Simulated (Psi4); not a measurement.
Energy and gradient calculation, with input and output: PF$_{5}$ (charge +1)

The run: energy and gradient calculation of PF$_{5}$, charge +1, multiplicity 2. Method and program: BHLYP/cc-pVDZ, UKS (Psi4 1.11).

The geometry is that of the parent species in another charge or spin state. The geometry comes from this level: PBE0-D4/def2-TZVP.

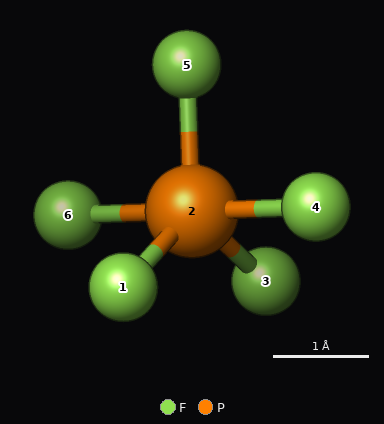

**Figure 1.** The structure as given in the input (ball-and-stick view, seen at a tilt; atoms are numbered from 1 in the order of the input). Bond lengths as drawn: F–P 1.54 to 1.58 Å.

Input (job.in):
```
memory 2.2 GB

molecule {
  1 2
  F     -0.05618156    -2.24612847     1.85523862
  P      0.00000000     0.00000000     0.00000000
  F     -2.48289226     1.00393590    -1.14785744
  F      0.29045091    -1.89550869    -2.28607728
  F      2.53905492     1.24221147    -0.70740008
  F     -0.29043201     1.89550869     2.28607728
  units bohr
  symmetry c1
  no_reorient
  no_com
}

set {
  basis cc-pVDZ
  reference uks
  puream true
  e_convergence 1e-09
  d_convergence 1e-08
  scf_type pk
  dft_radial_points 99
  dft_spherical_points 590
  maxiter 100
}

e = gradient('bhhlyp')
```

Hardware: 1 thread of Intel Xeon @ 2.90GHz (Ice Lake), 192 GiB of memory available, shared host.

Launched with:
```bash
psi4 -n 1 job.in job.out
```

Log:
```
Psi4 1.11 release

gradient() will perform analytic gradient computation.

   => Loading Basis Set <=

    Name: CC-PVDZ
    Role: ORBITAL
    Keyword: BASIS

         ---------------------------------------------------------
                                   SCF
                              UKS Reference
                        1 Threads,   2098 MiB Core
         ---------------------------------------------------------

  ==> Geometry <==

    Molecular point group: c1
    Full point group: C1

    Geometry (in Bohr), charge = 1, multiplicity = 2:

       Center              X                  Y                   Z               Mass
    ------------   -----------------  -----------------  -----------------  -----------------
         F           -0.056181560000    -2.246128470000     1.855238620000    18.998403162730
         P            0.000000000000     0.000000000000     0.000000000000    30.973761998420
         F           -2.482892260000     1.003935900000    -1.147857440000    18.998403162730
         F            0.290450910000    -1.895508690000    -2.286077280000    18.998403162730
         F            2.539054920000     1.242211470000    -0.707400080000    18.998403162730
         F           -0.290432010000     1.895508690000     2.286077280000    18.998403162730

  Running in c1 symmetry.

  Rotational constants: A =      0.12440  B =      0.10375  C =      0.10375 [cm^-1]
  Rotational constants: A =   3729.55712  B =   3110.27357  C =   3110.24630 [MHz]
  Nuclear repulsion =  407.732982572177264

  Charge       = 1
  Multiplicity = 2
  Electrons    = 59
  Nalpha       = 30
  Nbeta        = 29

  ==> Algorithm <==

  SCF Algorithm Type is PK.
  DIIS enabled.
  MOM disabled.
  Fractional occupation disabled.
  Guess Type is SAD.
  Energy threshold   = 1.00e-09
  Density threshold  = 1.00e-08
  Integral threshold = 1.00e-12

  ==> Primary Basis <==

  Basis Set: CC-PVDZ
    Blend: CC-PVDZ
    Number of shells: 38
    Number of basis functions: 88
    Number of Cartesian functions: 94
    Spherical Harmonics?: true
    Max angular momentum: 2

  ==> DFT Potential <==

   => LibXC <=

    Version 7.1.2

   => Composite Functional: BHANDHLYP <=

    BHandHLYP Hyb-GGA Exchange-Correlation Functional

    Defined through Gaussian implementation.

    Deriv               =              1
    GGA                 =           TRUE
    Meta                =          FALSE

    Exchange Hybrid     =           TRUE
    MP2 Hybrid          =          FALSE

   => Exchange Functionals <=

    0.5000         Becke 88

   => Exact (HF) Exchange <=

    0.5000               HF

   => Correlation Functionals <=

    1.0000   Lee, Yang & Parr

   => LibXC Density Thresholds  <==

    XC_HYB_GGA_XC_BHANDHLYP:  1.00E-15

   => Molecular Quadrature <=

    Radial Scheme          =       TREUTLER
    Pruning Scheme         =           NONE
    Nuclear Scheme         =       TREUTLER

    Blocking Scheme        =         OCTREE
    BS radius alpha        =              1
    Pruning alpha          =              1
    Radial Points          =             99
    Spherical Points       =            590
    Total Points           =         334111
    Total Blocks           =           2478
    Max Points             =            256
    Max Functions          =             88
    Weights Tolerance      =       1.00E-15

  ==> Integral Setup <==

  Using in-core PK algorithm.
   Calculation information:
      Number of atoms:                   6
      Number of AO shells:              38
      Number of primitives:            160
      Number of atomic orbitals:        94
      Number of basis functions:        88

      Integral cutoff                 1.00e-12
      Number of threads:                 1

  Performing in-core PK
  Using 15338972 doubles for integral storage.
  We computed 256090 shell quartets total.
  Whereas there are 274911 unique shell quartets.

  ==> DiskJK: Disk-Based J/K Matrices <==

    J tasked:                  Yes
    K tasked:                  Yes
    wK tasked:                  No
    Memory [MiB]:              898
    Schwarz Cutoff:          1E-12

  Cached 100.0% of DFT collocation blocks in 0.659 [GiB].

  Minimum eigenvalue in the overlap matrix is 2.7716773479E-02.
  Reciprocal condition number of the overlap matrix is 8.4645154830E-03.
    Using symmetric orthogonalization.

  ==> Pre-Iterations <==

  SCF Guess: Superposition of Atomic Densities via on-the-fly atomic UHF (no occupation information).

   -------------------------
    Irrep   Nso     Nmo
   -------------------------
     A         88      88
   -------------------------
    Total      88      88
   -------------------------

  ==> Iterations <==

                        Total Energy        Delta E     RMS |[F,P]|

   @UKS iter SAD:  -840.42693908260037   -8.40427e+02   0.00000e+00
   @UKS iter   1:  -839.80499598242329    6.21943e-01   6.29202e-03 DIIS/ADIIS
   @UKS iter   2:  -839.82546159067374   -2.04656e-02   6.38850e-03 DIIS/ADIIS
   @UKS iter   3:  -839.92752393926867   -1.02062e-01   9.39191e-04 DIIS/ADIIS
   @UKS iter   4:  -839.92947428297975   -1.95034e-03   4.72339e-04 DIIS/ADIIS
   @UKS iter   5:  -839.93019855436478   -7.24271e-04   1.84564e-04 DIIS/ADIIS
   @UKS iter   6:  -839.93041689789720   -2.18344e-04   9.50499e-05 DIIS
   @UKS iter   7:  -839.93050017596875   -8.32781e-05   4.35256e-05 DIIS
   @UKS iter   8:  -839.93057421437766   -7.40384e-05   3.09548e-05 DIIS
   @UKS iter   9:  -839.93059236588476   -1.81515e-05   2.23388e-05 DIIS
   @UKS iter  10:  -839.93060204407891   -9.67819e-06   1.82977e-05 DIIS
   @UKS iter  11:  -839.93060937751670   -7.33344e-06   1.54517e-05 DIIS
   @UKS iter  12:  -839.93061760128830   -8.22377e-06   1.12072e-05 DIIS
   @UKS iter  13:  -839.93062038631604   -2.78503e-06   9.65358e-06 DIIS
   @UKS iter  14:  -839.93062414060876   -3.75429e-06   7.02167e-06 DIIS
   @UKS iter  15:  -839.93062836861554   -4.22801e-06   5.57502e-06 DIIS
   @UKS iter  16:  -839.93063059525673   -2.22664e-06   5.78849e-06 DIIS
   @UKS iter  17:  -839.93063582659477   -5.23134e-06   5.65200e-06 DIIS
   @UKS iter  18:  -839.93064022594206   -4.39935e-06   5.56512e-06 DIIS
   @UKS iter  19:  -839.93064174505469   -1.51911e-06   5.76256e-06 DIIS
   @UKS iter  20:  -839.93063971490642    2.03015e-06   5.28118e-06 DIIS
   @UKS iter  21:  -839.93065715531657   -1.74404e-05   5.34279e-06 DIIS
   @UKS iter  22:  -839.93067188398436   -1.47287e-05   6.37598e-06 DIIS
   @UKS iter  23:  -839.93065985875683    1.20252e-05   6.56286e-06 DIIS
   @UKS iter  24:  -839.93069357960678   -3.37208e-05   9.31989e-05 DIIS
   @UKS iter  25:  -839.93070095154621   -7.37194e-06   1.24049e-05 DIIS
   @UKS iter  26:  -839.93071363655929   -1.26850e-05   2.98777e-05 DIIS
   @UKS iter  27:  -839.93072049174293   -6.85518e-06   2.25225e-05 DIIS
   @UKS iter  28:  -839.93072086838765   -3.76645e-07   2.68476e-05 DIIS
   @UKS iter  29:  -839.93072938135094   -8.51296e-06   2.31254e-05 DIIS
   @UKS iter  30:  -839.93072969211437   -3.10763e-07   2.14792e-05 DIIS
   @UKS iter  31:  -839.93073123826673   -1.54615e-06   5.48631e-06 DIIS
   @UKS iter  32:  -839.93073182571902   -5.87452e-07   6.85297e-07 DIIS
   @UKS iter  33:  -839.93073183034733   -4.62830e-09   3.09249e-06 DIIS
   @UKS iter  34:  -839.93073186642982   -3.60825e-08   7.18560e-07 DIIS
   @UKS iter  35:  -839.93073186832987   -1.90005e-09   9.87016e-08 DIIS
   @UKS iter  36:  -839.93073186845311   -1.23237e-10   2.67742e-07 DIIS
   @UKS iter  37:  -839.93073186871914   -2.66027e-10   8.29418e-08 DIIS
   @UKS iter  38:  -839.93073186874540   -2.62617e-11   7.37259e-09 DIIS
  Energy and wave function converged.

  ==> Post-Iterations <==

   Electrons on quadrature grid:
      Nalpha   =   29.9999991754 ; deviation = -8.246e-07
      Nbeta    =   28.9999992387 ; deviation = -7.613e-07
      Ntotal   =   58.9999984141 ; deviation = -1.586e-06

   @Spin Contamination Metric:   1.098134401E-02
   @S^2 Expected:                7.500000000E-01
   @S^2 Observed:                7.609813440E-01
   @S   Expected:                5.000000000E-01
   @S   Observed:                5.000000000E-01

    Orbital Energies [Eh]
    ---------------------

    Alpha Occupied:

       1A    -78.810118     2A    -25.762730     3A    -25.712400
       4A    -25.712378     5A    -25.662656     6A    -25.662637
       7A     -7.506607     8A     -5.571243     9A     -5.570307
      10A     -5.569987    11A     -1.839084    12A     -1.767725
      13A     -1.756855    14A     -1.710962    15A     -1.692097
      16A     -1.130342    17A     -1.034828    18A     -1.023345
      19A     -0.997918    20A     -0.987508    21A     -0.940464
      22A     -0.924099    23A     -0.914357    24A     -0.897198
      25A     -0.882386    26A     -0.869476    27A     -0.861600
      28A     -0.839105    29A     -0.830140    30A     -0.815626

    Alpha Virtual:

      31A     -0.210604    32A     -0.131525    33A     -0.124006
      34A     -0.009949    35A      0.104670    36A      0.164302
      37A      0.165860    38A      0.190492    39A      0.258445
      40A      0.271764    41A      0.511170    42A      0.526380
      43A      0.649466    44A      0.802587    45A      0.840448
      46A      0.916788    47A      0.940845    48A      0.954279
      49A      0.981974    50A      0.984765    51A      1.047189
      52A      1.047765    53A      1.073564    54A      1.160009
      55A      1.197154    56A      1.205438    57A      1.223392
      58A      1.357533    59A      1.871469    60A      1.993470
      61A      2.031061    62A      2.119749    63A      2.223384
      64A      3.261627    65A      3.268681    66A      3.273697
      67A      3.278330    68A      3.294167    69A      3.307410
      70A      3.308066    71A      3.316294    72A      3.316571
      73A      3.326027    74A      3.329722    75A      3.357968
      76A      3.362750    77A      3.369299    78A      3.370566
      79A      3.374751    80A      3.495928    81A      3.520092
      82A      3.616395    83A      3.626895    84A      3.658025
      85A      3.666422    86A      3.870538    87A      3.906435
      88A      4.014996

    Beta Occupied:

       1A    -78.810383     2A    -25.749314     3A    -25.697737
       4A    -25.697720     5A    -25.660957     6A    -25.660941
       7A     -7.506957     8A     -5.571721     9A     -5.570846
      10A     -5.570210    11A     -1.812423    12A     -1.740758
      13A     -1.715821    14A     -1.706624    15A     -1.666345
      16A     -1.119755    17A     -1.006733    18A     -1.004830
      19A     -0.992645    20A     -0.926800    21A     -0.914741
      22A     -0.892302    23A     -0.885072    24A     -0.871622
      25A     -0.850992    26A     -0.836707    27A     -0.810519
      28A     -0.796871    29A     -0.754781

    Beta Virtual:

      30A     -0.629686    31A     -0.204681    32A     -0.130291
      33A     -0.115505    34A      0.002387    35A      0.105207
      36A      0.165960    37A      0.166152    38A      0.193065
      39A      0.272682    40A      0.274935    41A      0.513551
      42A      0.526456    43A      0.655062    44A      0.840122
      45A      0.846266    46A      0.941552    47A      0.945772
      48A      0.964465    49A      0.984963    50A      0.990430
      51A      1.048456    52A      1.051987    53A      1.077804
      54A      1.200145    55A      1.203301    56A      1.226620
      57A      1.227164    58A      1.369157    59A      1.884124
      60A      2.001967    61A      2.032708    62A      2.133840
      63A      2.227872    64A      3.282797    65A      3.297511
      66A      3.303910    67A      3.311980    68A      3.321021
      69A      3.324638    70A      3.325704    71A      3.352773
      72A      3.355798    73A      3.356854    74A      3.358199
      75A      3.366399    76A      3.367464    77A      3.375016
      78A      3.379538    79A      3.381138    80A      3.501182
      81A      3.527761    82A      3.625848    83A      3.657011
      84A      3.672465    85A      3.673429    86A      3.878882
      87A      3.908228    88A      4.030753

    Final Occupation by Irrep:
              A
    DOCC [    29 ]
    SOCC [     1 ]
    NA   [    30 ]
    NB   [    29 ]

  @UKS Final Energy:  -839.93073186874540

   => Energetics <=

    Nuclear Repulsion Energy =            407.7329825721772636
    One-Electron Energy =               -1960.3844229789503970
    Two-Electron Energy =                 751.5541039711248459
    DFT Exchange-Correlation Energy =     -38.8333954330970244
    Empirical Dispersion Energy =           0.0000000000000000
    VV10 Nonlocal Energy =                  0.0000000000000000
    Total Energy =                       -839.9307318687453972

  UHF NO Occupations:
  HONO-2 :   28  A 1.9979527
  HONO-1 :   29  A 1.9970772
  HONO-0 :   30  A 1.0000000
  LUNO+0 :   31  A 0.0029228
  LUNO+1 :   32  A 0.0020473
  LUNO+2 :   33  A 0.0001324
  LUNO+3 :   34  A 0.0000892

Computation Completed

Properties will be evaluated at   0.000000,   0.000000,   0.000000 [a0]

Properties computed using the SCF density matrix

 Multipole Moments:

 ------------------------------------------------------------------------------------
     Multipole            Electronic (a.u.)      Nuclear  (a.u.)        Total (a.u.)
 ------------------------------------------------------------------------------------

 L = 1.  Multiply by 2.5417464519 to convert [e a0] to [Debye]
 Dipole X            :          0.3644813           -0.0000000            0.3644813
 Dipole Y            :          0.1780419            0.0001701            0.1782120
 Dipole Z            :         -0.1013778           -0.0001701           -0.1015479
 Magnitude           :                                                    0.4182321

 ------------------------------------------------------------------------------------

	total time  =         51 seconds =       0.85 minutes

         ------------------------------------------------------------
                                   SCF GRAD
         ------------------------------------------------------------

  ==> Geometry <==

    Molecular point group: c1
    Full point group: C1

    Geometry (in Bohr), charge = 1, multiplicity = 2:

       Center              X                  Y                   Z               Mass
    ------------   -----------------  -----------------  -----------------  -----------------
         F           -0.056181560000    -2.246128470000     1.855238620000    18.998403162730
         P            0.000000000000     0.000000000000     0.000000000000    30.973761998420
         F           -2.482892260000     1.003935900000    -1.147857440000    18.998403162730
         F            0.290450910000    -1.895508690000    -2.286077280000    18.998403162730
         F            2.539054920000     1.242211470000    -0.707400080000    18.998403162730
         F           -0.290432010000     1.895508690000     2.286077280000    18.998403162730

  Nuclear repulsion =  407.732982572177264

  ==> Basis Set <==

  Basis Set: CC-PVDZ
    Blend: CC-PVDZ
    Number of shells: 38
    Number of basis functions: 88
    Number of Cartesian functions: 94
    Spherical Harmonics?: true
    Max angular momentum: 2

  ==> DirectJKGrad: Integral-Direct SCF Gradients <==

    Gradient:                    1
    J tasked:                  Yes
    K tasked:                  Yes
    wK tasked:                  No
    Integrals threads:           1
    Schwarz Cutoff:          1E-12

  ==> DFT Potential <==

   => LibXC <=

    Version 7.1.2

   => Composite Functional: BHANDHLYP <=

    BHandHLYP Hyb-GGA Exchange-Correlation Functional

    Defined through Gaussian implementation.

    Deriv               =              1
    GGA                 =           TRUE
    Meta                =          FALSE

    Exchange Hybrid     =           TRUE
    MP2 Hybrid          =          FALSE

   => Exchange Functionals <=

    0.5000         Becke 88

   => Exact (HF) Exchange <=

    0.5000               HF

   => Correlation Functionals <=

    1.0000   Lee, Yang & Parr

   => LibXC Density Thresholds  <==

    XC_HYB_GGA_XC_BHANDHLYP:  1.00E-15

   => Molecular Quadrature <=

    Radial Scheme          =       TREUTLER
    Pruning Scheme         =           NONE
    Nuclear Scheme         =       TREUTLER

    Blocking Scheme        =         OCTREE
    BS radius alpha        =              1
    Pruning alpha          =              1
    Radial Points          =             99
    Spherical Points       =            590
    Total Points           =         334111
    Total Blocks           =           2478
    Max Points             =            256
    Max Functions          =             88
    Weights Tolerance      =       1.00E-15

  -Total Gradient:
     Atom            X                  Y                   Z
    ------   -----------------  -----------------  -----------------
       1        0.000025383255     0.001079294136    -0.000890605858
       2        0.053889163452     0.026346784589    -0.015012272367
       3        0.001218574957    -0.000464181379     0.000542213344
       4       -0.023299946302     0.017568853579     0.037836888070
       5       -0.016795440980    -0.008214545859     0.004680449597
       6       -0.015042460662    -0.036318212313    -0.027155612651

	total time  =         25 seconds =       0.42 minutes

    Psi4 run time: 0:01:15.83
```

Summary:

| quantity | value |
| --- | --- |
| outcome | converged |
| total energy | −839.930732 hartree |
| basis functions | 88 |
| largest force | 3.180 eV/Å |
| ⟨S²⟩ | 0.761 |
| wall time | 77 s |
| peak memory | 1.1 GiB |
